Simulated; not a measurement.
**C6H9NO (SMILES C#CCCNC(C)=O): density, localisation and related maps**

The calculation's input:

```
crystal:
  periodic: [false, false, false]
  atoms:
    - {symbol: C, position_ang: [1.046945, 3.689153, 0.331523]}
    - {symbol: C, position_ang: [0.575425, 2.640192, 0.749098]}
    - {symbol: C, position_ang: [0.003421, 1.366599, 1.178693]}
    - {symbol: C, position_ang: [-0.168631, 0.367174, 0.011364]}
    - {symbol: C, position_ang: [-2.311610, 0.453633, -1.206708]}
    - {symbol: C, position_ang: [-3.096054, 1.175944, -2.292513]}
    - {symbol: "N", position_ang: [-1.011473, 0.878783, -1.045247]}
    - {symbol: O, position_ang: [-2.802982, -0.448887, -0.532321]}
    - {symbol: H, position_ang: [1.470544, 4.623236, -0.009521]}
    - {symbol: H, position_ang: [0.649289, 0.907977, 1.959142]}
    - {symbol: H, position_ang: [-0.987361, 1.541241, 1.651592]}
    - {symbol: H, position_ang: [0.829232, 0.095615, -0.393963]}
    - {symbol: H, position_ang: [-0.662779, -0.551782, 0.383459]}
    - {symbol: H, position_ang: [-0.686457, 1.699573, -1.558841]}
    - {symbol: H, position_ang: [-3.520242, 0.421401, -2.983200]}
    - {symbol: H, position_ang: [-3.952967, 1.699475, -1.823370]}
    - {symbol: H, position_ang: [-2.500381, 1.907573, -2.872714]}
basis:
  gaussian:
    orbitals: def2-SVPD
hamiltonian:
  xc: pbe0
output: {forces: true, orbitals: {seedname: orbitals}}
```

Command:

```sh
dft run input.yaml --threads 2 --pin off --max-ram 5220MiB --events-out events.jsonl --progress --plain --runs-dir runs
```

Geometry: PBE-D3(BJ)/def2-SVP.

The calculation used isolated molecule in a Gaussian basis; Kohn-Sham density functional theory, functional PBE0.

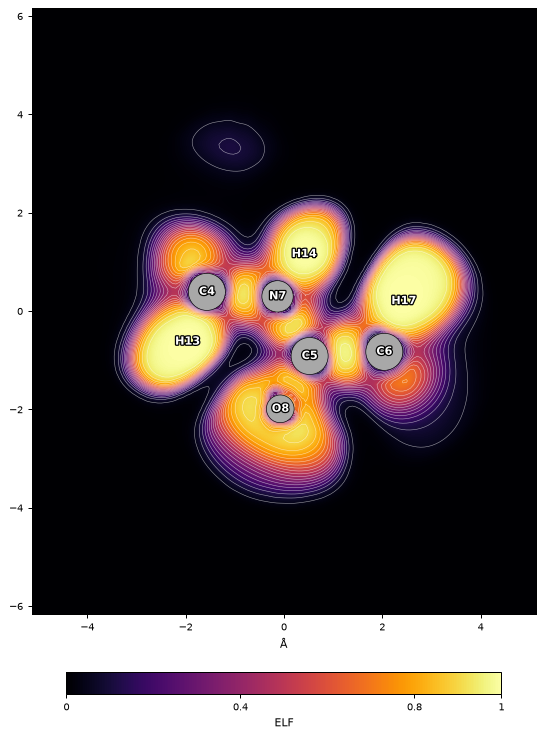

Figure 1. ELF on the plane of atoms N7, C5 and O8. Grey discs cover the atomic cores.

Question: What do the fields say about this system?

Answer:
- The plane passes through C, N, O and H nuclei.
- C–O (1.23 Å): the ELF peaks at about 0.85 between the atoms (a polar covalent bond).
- C–N (1.38 Å): the ELF peaks at about 0.90 between the atoms; localised, covalent bonding.
- N–H (1.02 Å): the ELF climbs to about 1 towards the hydrogen, as it does in any bond to H (a covalent bond by its length).
- C–N (1.45 Å): the ELF peaks at about 0.95 between the atoms (a shared electron pair).
- C–H (1.11 Å): the ELF climbs to about 1 towards the hydrogen (an ordinary covalent bond to hydrogen).
- The ELF also peaks beside O8, away from the bonds: lone-pair regions.

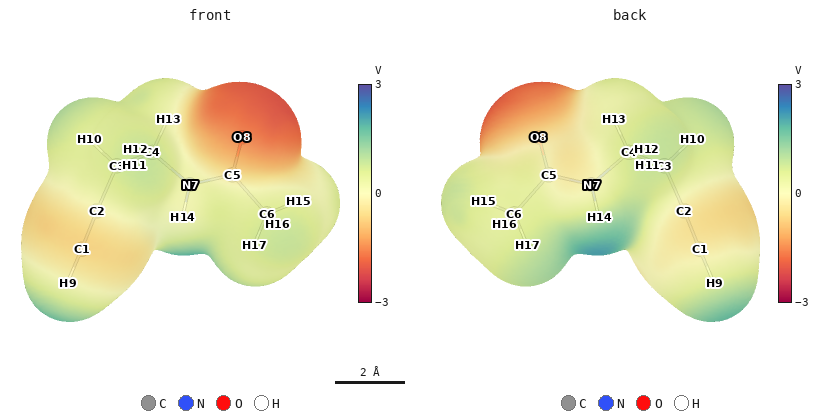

Figure 2. The molecular electrostatic potential painted on the density surface at 0.002 e/bohr³, seen from the front and from behind; red is negative and blue positive.

Question: Describe the electrostatic potential map.

Answer: The most negative region (about −2.1 V, or −48 kcal/mol for a unit charge) lies over O8, the most positive (about +2.0 V, or +46 kcal/mol for a unit charge) over H14. O8 is a likely acceptor of a hydrogen bond.

Question: What dipole moment does the calculation give?

Answer: Its dipole moment is 3.16 D.

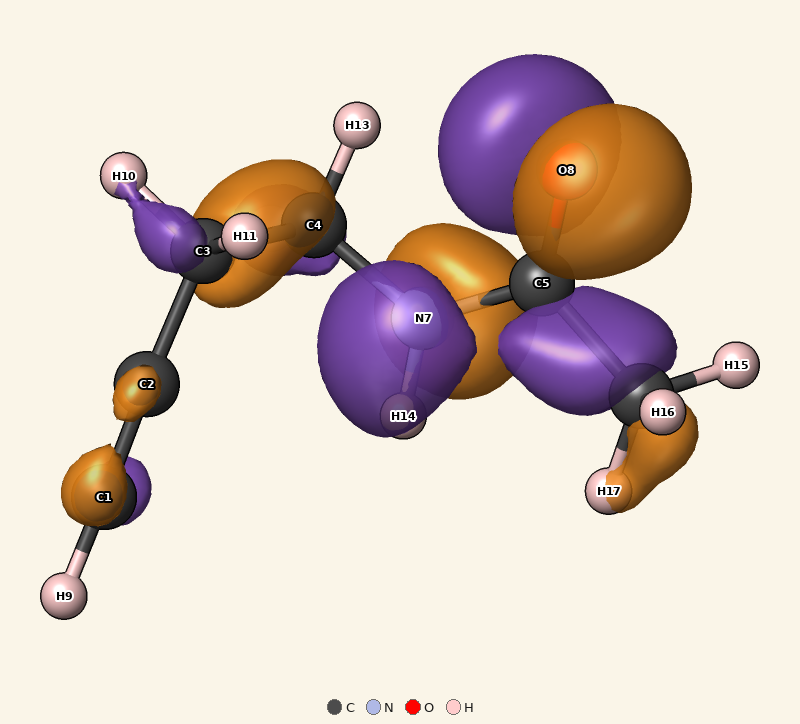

Figure 3. The HOMO−1 at ±0.1 Å⁻³ᐟ² (orange and purple are the two phases), seen across its widest extent.

Question: Where does this orbital lie, and at what energy?

Answer: Its weight (Hirshfeld) is mainly on O8 (about 45 %), N7 (about 25 %) and C5 (about 10 %). Its energy is −7.55 eV.

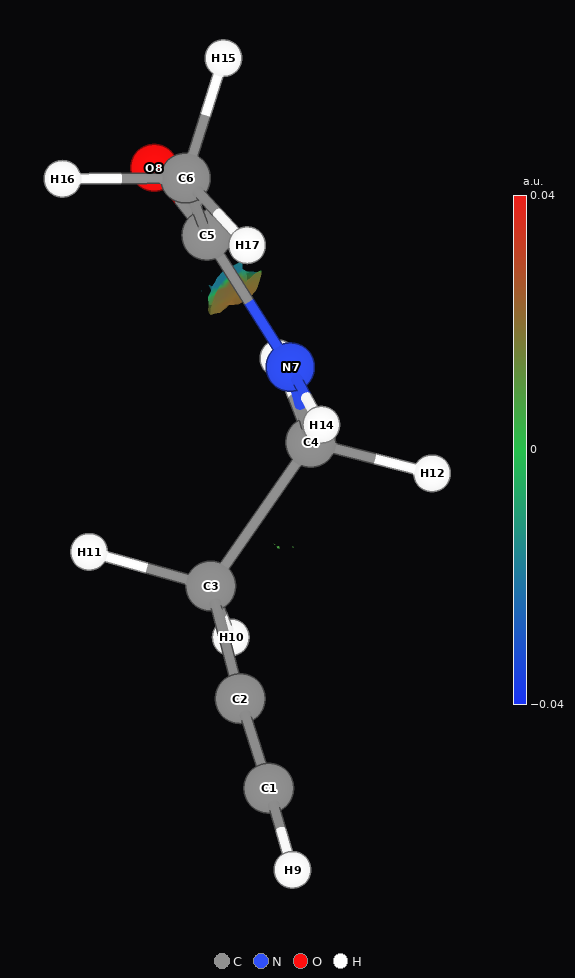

Figure 4. Non-covalent interaction (NCI) plot: the surface where the reduced density gradient is 0.4, for densities under 0.05 a.u., coloured by sign(λ₂)ρ; seen at an oblique angle.

Question: Which non-covalent interactions does the plot reveal?

Answer: Between H13 and C4 on one side and O8 and C5 on the other: a weak contact, attractive (blue-green) on one side and crowded (olive to red) on the other.

The run behind this (17 atoms in its input) took 11 s of wall time on 2 threads of Intel Xeon at 2.7 GHz. The host was shared, and the program was a development build.
